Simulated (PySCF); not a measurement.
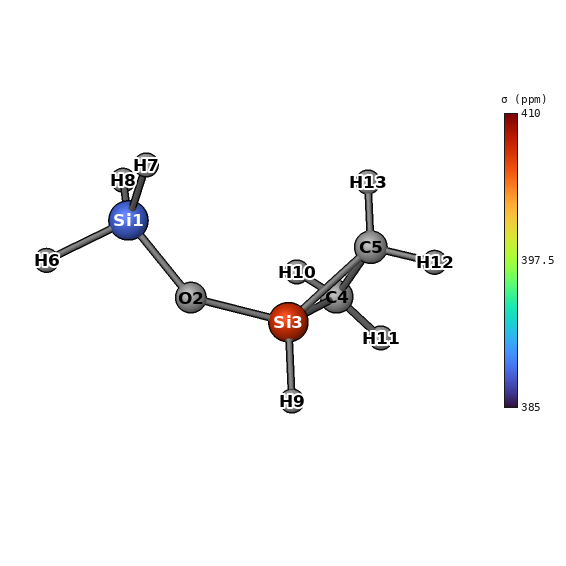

Atoms are coloured by their isotropic NMR shieldings (Si only, the others grey). Geometry: a distorted geometry made from a computed GFN2-xTB structure, not a minimum. Method: GIAO PBE0/pcSseg-1 NMR shielding, non-relativistic, gas phase (PySCF 2.14.0).

List the isotropic NMR shieldings of the Si atoms.

| atom | σ (ppm) |
| --- | --- |
| Si1 | 388.0 |
| Si3 | 406.8 |

The PBE0/pcSseg-1 NMR shielding run behind this (13 atoms in its input) took 14 s on one thread (processor not recorded).
